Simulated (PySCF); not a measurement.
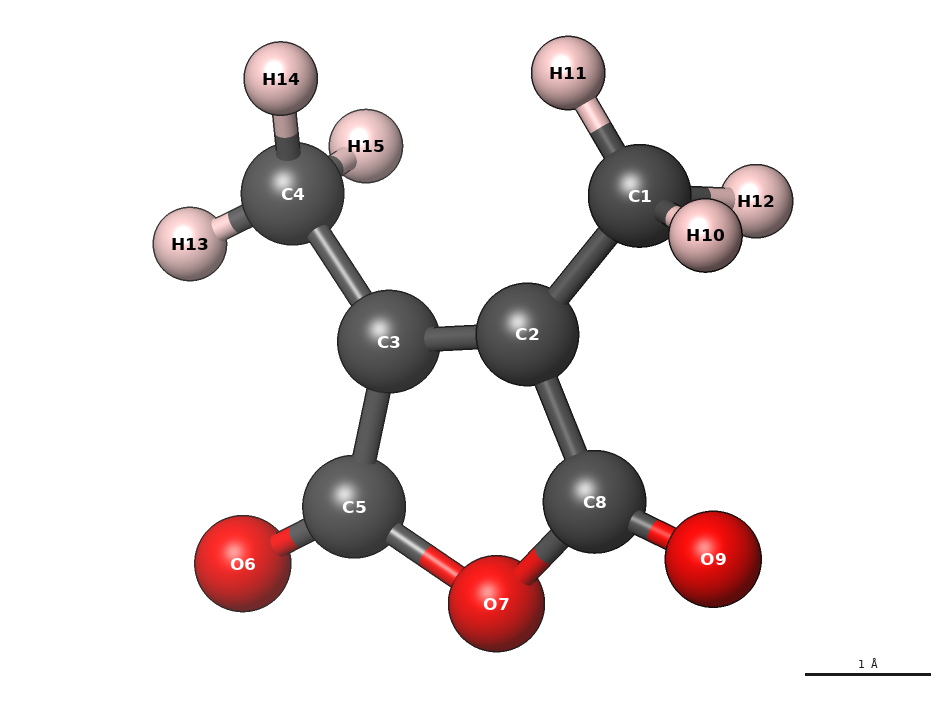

The view is orthographic, and the bar gives the scale. Geometry: a frame of a GFN2-xTB molecular-dynamics simulation, not a minimum.

Reconstruct the coordinates (Å) as seen: x to the right, y up, z towards the viewer, origin at the mean of the atomic positions.

```xyz
15
C6H6O3
C    1.33   0.99   0.95
C    0.43  -0.13   0.52
C   -0.69  -0.18  -0.21
C   -1.46   1.00  -0.80
C   -0.97  -1.51  -0.66
O   -1.86  -1.97  -1.28
O    0.18  -2.29  -0.19
C    0.97  -1.47   0.57
O    1.92  -1.93   1.08
H    1.86   0.67   1.80
H    0.75   1.97   0.90
H    2.26   0.94   0.25
H   -2.29   0.60  -1.22
H   -1.56   1.93  -0.10
H   -0.87   1.39  -1.60
```

The PBE0/pcSseg-1 NMR shielding run behind this (15 atoms in its input) took 63 s on one thread (processor not recorded).
